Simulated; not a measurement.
**Single-point calculation, with input and output: Ge₂Se₂O (part 1 of 2)**

- system: Ge₂Se₂O (slab, 5 atoms in the cell)
- method: DFT PBE+D3(BJ), scalar-relativistic, plane waves, PAW, PAW set soft_1, spin-polarised

Figures and captions count atoms from 1; the log counts them from 0 in places.

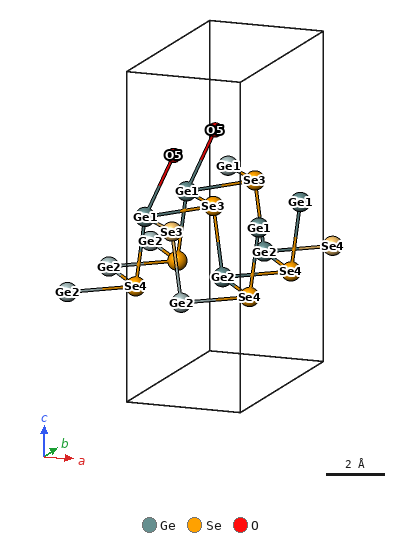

Fig. 1: The input geometry (ball-and-stick view of the 1 × 2 repeat of the cell, with the vacuum cut short, seen slightly off an axis; neighbours outside the cell are drawn fainter; atoms are numbered from 1 in the order of the input). An atom can appear more than once, as a periodic image.

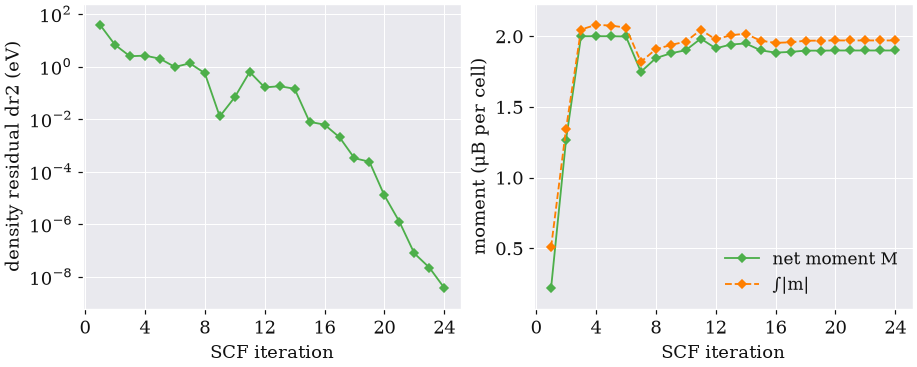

Fig. 2: Convergence of the self-consistent field: density residual dr2 and magnetic moment against the SCF iteration. The residual falls unevenly and jumps up by a factor of two or more 2 times on the way down. The net moment goes from 0.2 to 1.9 μB per cell.

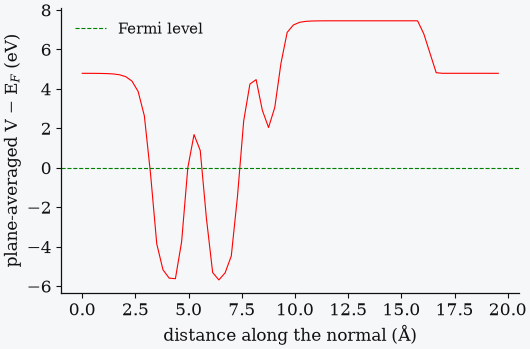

Fig. 3: Plane average of the electrostatic potential energy of an electron across the cell, from the Fermi level. The vacuum level lies 7.45 eV above the Fermi level on the upper side and 4.79 eV on the lower.

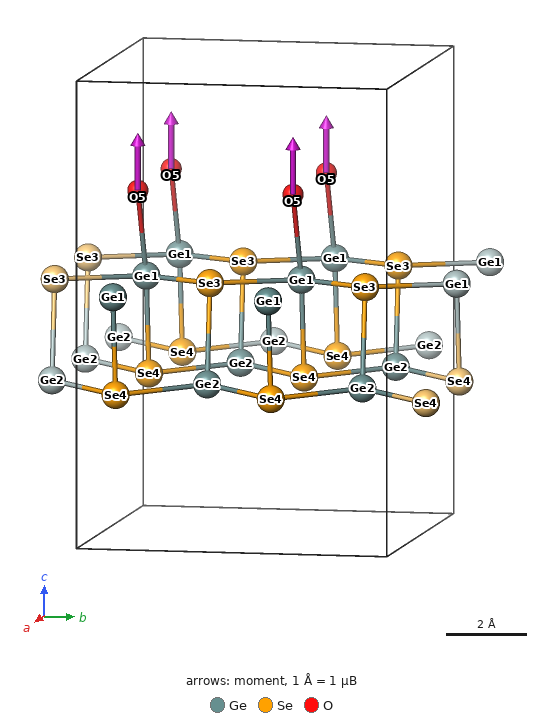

Fig. 4: Magnetic moments of the sites as pink arrows (ball-and-stick view of the 2 × 2 repeat of the cell, with the vacuum cut short, seen slightly off an axis; neighbours outside the cell are drawn fainter; atoms are numbered from 1 in the order of the input); small moments hardly show. The run is collinear, so the axis drawn is arbitrary. Site moments: O5 (1.46 μB); Se3 (0.08 μB); Se4 (0.06 μB); Ge1 (0.05 μB). They are counted near the atoms and needn't add up to the moment of the cell.

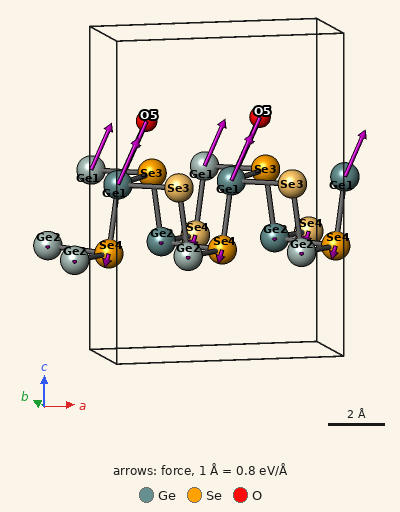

Fig. 5: Forces on the atoms as pink arrows (ball-and-stick view of the 2 × 1 repeat of the cell, with the vacuum cut short, seen slightly off an axis; neighbours outside the cell are drawn fainter; atoms are numbered from 1 in the order of the input); the smallest are left out. The largest act on Ge1 (1.50 eV/Å); O5 (0.97 eV/Å). The geometry is not a stationary point of this energy.

The input that produced these results follows, with the program's output.

**Input**
```yaml
crystal:
  lattice:
    - [4.2351072793, 0.0, 0.0]
    - [0.0, 3.9620833977, 0.0]
    - [0.0, 0.0, 19.7028722899]
  atoms:
    - { symbol: Ge, position: [0.0706158829, 0.25, 0.3304911327] }
    - { symbol: Ge, position: [0.5706158829, 0.75, 0.2076472734] }
    - { symbol: Se, position: [0.4893841171, 0.75, 0.3351223209] }
    - { symbol: Se, position: [0.9893841171, 0.25, 0.2030160852] }
    - { symbol: O, position: [1.3227174505, 1.25, 0.4467811678], spin: 2.0 }
basis:
  ecutwfc: 420
kpoints:
  mp_grid: { grid: [6, 7, 1] }
hamiltonian:
  xc: pbe
  pseudopotentials: { kind: paw, paw: { folder: soft_1 } }
  dispersion: d3bj
scf:
  occupations: { method: gaussian, width: 0.05 }
output:
  forces: true
  eigenvalues: true
  populations: true
magnetization:
  spin_polarized: true
efield:
  axis: 3
  dipole_correction: true
  ramp_width: 0.04
```

Launch command:
```bash
dft run input.yaml --threads 2 --pin off --max-ram 6144MiB --backend cpu --events-out ev --progress --plain --runs-dir out
```

**The program's output**
```
Engine: dft, x86_64-unknown-linux-gnu
Pseudopotentials: kind: paw
Pseudopotential: Ge, paw, valence charge 14, recommended cutoff 420 eV (normal), [file]
Pseudopotential: Se, paw, valence charge 16, recommended cutoff 420 eV (normal), [file]
Pseudopotential: O, paw, valence charge 6, recommended cutoff 420 eV (normal), [file]
Functional definition: PBE
  parameter kappa = 0.804
  parameter beta = 0.06672455060314922
  exchange = pbe_x(kappa = kappa, mu = beta*pi^2/3)
  correlation = pbe_c(beta = beta)
Crystal: 5 atoms, lattice volume = 330.611 Å³
Basis set: ecut = 420 eV, 6443 PW (Γ), exchange–correlation on 60×54×270 points (8 copies of the dense FFT grid, shifted against one another)
Bands: 41, of which v1, the nominal top of the filled ones, is band 33 counted from 1 (32 counted from 0)
Symmetry: 2 space group operations
k-points: 16 of 42 (time reversal used)
Non-local potential: Ge, projectors of the file, l = 0: 2, l = 1: 2, l = 2: 3, l = 3: 1
Non-local potential: Se, projectors of the file, l = 0: 2, l = 1: 2, l = 2: 3, l = 3: 1
Non-local potential: O, projectors of the file, l = 0: 2, l = 1: 2, l = 2: 1
PAW form: soft (Blöchl's): semilocal exchange-correlation on the pseudo side does not see the compensation charge
PAW one-centre angular grid: Ge, 590 points (default); XC on 64 Gauss nodes
PAW one-centre angular grid: Se, 590 points (default); XC on 64 Gauss nodes
PAW one-centre angular grid: O, 110 points (default); XC on 64 Gauss nodes
Initial density: superposition of atomic densities (neutral atoms: chi_scale 0, normalization atom)
Starting moments: Σ|m| = 2 μB on 1 of 5 sites
Initial wavefunctions: pseudopotential atomic-orbital guess
Functional: x = pbe(κ = 0.804, μ = 0.2195149727645171), c = pbe(β = 0.06672455060314922)
```

A run of the PBE+D3(BJ) single point behind this (5 atoms in its input) needed 25 s of wall time on 2 threads of Intel Xeon 6975P-C (Granite Rapids), with a peak memory of 0.77 GiB. The host was shared, so the time is rough. The program was a development build.
